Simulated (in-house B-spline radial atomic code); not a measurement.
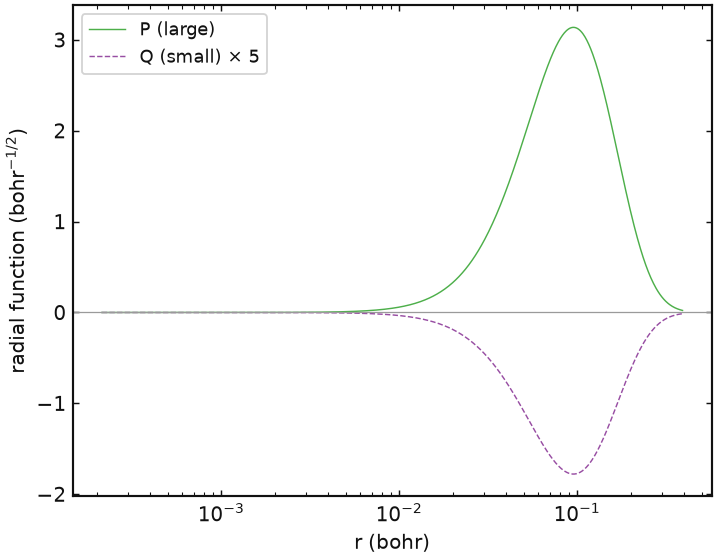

System: the Pu⁹¹⁺ ion, configuration [He] 3d1 (open shells shared over both j by 2j + 1). The calculation used an in-house B-spline radial code at this level: Dirac-Hartree-Fock, average of configuration, Fermi nucleus, basis-set limit.

```
Z = 94
electrons = 3.0
configuration = [He] 3d1
hamiltonian = dirac
method = hf
spin_polarised = False
nucleus = fermi
rms_radius = 5.8948
mass_number = 244
atomic_mass = 244.064204401
speed_of_light = 137.035999084
```

The plot shows the large and small radial components of one occupied spinor.

Which spinor (n, l, j) is it?

Answer. It is 3d5/2. The spinor has κ = −3: the large component has l = 2 and 0 radial nodes, the small one has l = 3. The small component carries 1.3 % of the norm; ⟨r⟩ = 0.112 bohr and the eigenvalue is −12.96 keV. The nodes of P give n − l − 1 and its extent picks the shell; Q has as many nodes as P for κ < 0 and one more for κ > 0.

The calculation behind this took 0.24 s (wall time) on one thread (processor not recorded).
